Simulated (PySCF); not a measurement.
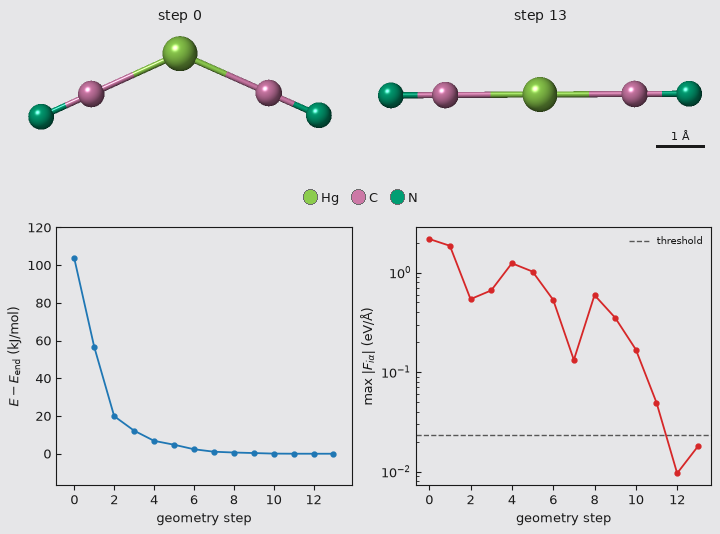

First and last geometry of a relaxation of HgC2N2, with the history of the run. Style: ball-and-stick. Shown face on.

Method: PySCF 2.14.0, RKS PBE0, Hg def2-SVP with ECP60, C def2-SVP, N def2-SVP; non-relativistic Hamiltonian with scalar-relativistic core potentials; density fitting.

Input file:
```
mol = gto.M(atom='''
Hg     0.00000     0.00000    -0.22593
C      1.89030    -0.00000     0.62007
N      2.95830    -0.00000     1.09797
C     -1.89030     0.00000     0.62007
N     -2.95830     0.00000     1.09797''',
    basis={'Hg': 'def2-SVP', 'C': 'def2-SVP', 'N': 'def2-SVP'},
    ecp={'Hg': 'def2-SVP'},
    charge=0, spin=0)
mf = dft.RKS(mol, xc='PBE0')
mf.grids.atom_grid = (50, 194)  # f atoms: at least (60, 302), unpruned
mf = mf.density_fit()  # Hg def2-universal-JKFIT, C def2-universal-JKFIT, N def2-universal-JKFIT
mf.conv_tol = 1e-08; mf.max_cycle = 55
mf.kernel(dm0)
# quasi-Newton relaxation in Cartesian coordinates to a largest gradient under 0.00045 Eh/bohr, steps kept in the point group
```

Command:
```bash
OMP_NUM_THREADS=2 python run.py
```

Q: Read the history and describe the run.

A: It converged. The atom that moves furthest after the best rigid fit is Hg1 (0.87 Å). By element the largest moves are Hg 0.87 Å, N 0.50 Å, C 0.13 Å. Near-neighbour distances that change, for instance: Hg1–C2 2.071 → 2.017 Å, C2–N3 1.170 → 1.160 Å. Bond angles that change, for instance: C2–Hg1–C4 131.8° → 180.0°. The energy falls by 103.6 kJ/mol in 13 geometry steps. The largest force component goes from 2.2 to 0.018 eV/Å. The run took 26 s on 2 threads of Arm Neoverse V1, with other jobs on the host, peak memory 0.58 GiB.
